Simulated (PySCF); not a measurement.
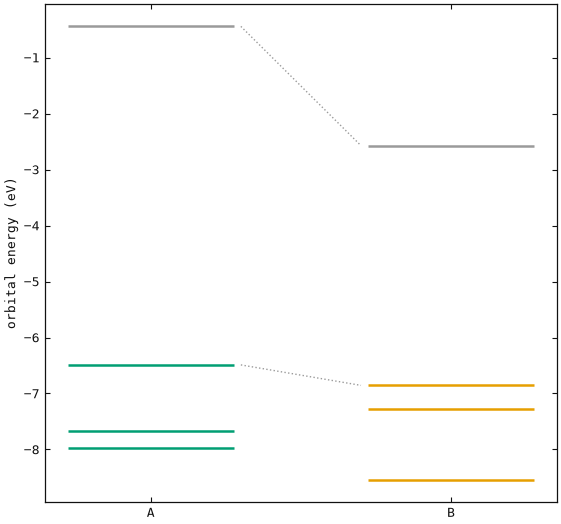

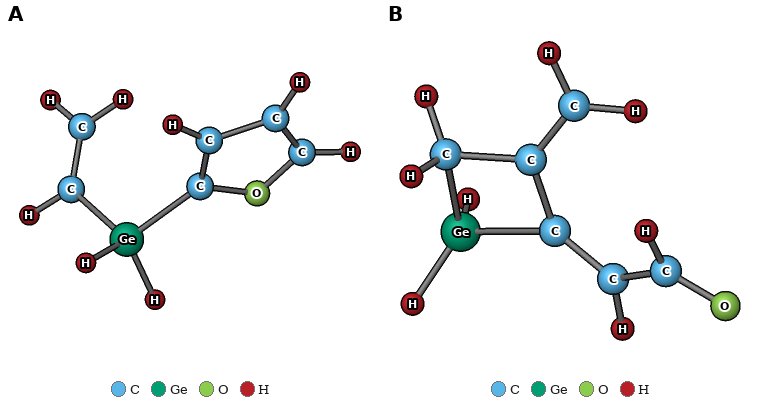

Related molecules: A is C₆H₈GeO, SMILES C=[CH][GeH2][c]1ccco1, singlet; B is C₆H₈GeO, SMILES C=C1[CH2][GeH2]/[C]1=C/C=O, singlet. Frontier orbital energies, B3LYP/def2-SVPD in PySCF 2.14.0, at a GFN2-xTB geometry (no frequency check); drawn are at most three filled levels and, in grey, the LUMO with any level within 0.03 eV of it; dotted lines join the HOMOs and the LUMOs.

What does the change do to the frontier levels?

Answer. From A to B the HOMO falls by 0.37 eV and the LUMO falls by 2.13 eV, so the separation goes from 6.05 to 4.28 eV.

Caveats, for all or some of the runs: one conformer of a flexible molecule; the tight-binding geometry is rougher than a DFT one and adds to the error.

Timing: of two timed runs behind this (TDDFT B3LYP/def2-SVPD; inputs of 16 atoms), the shorter took 67 s of wall time and the longer 70 s, on one thread of Arm Neoverse V1. The hosts were shared, so the times are rough.
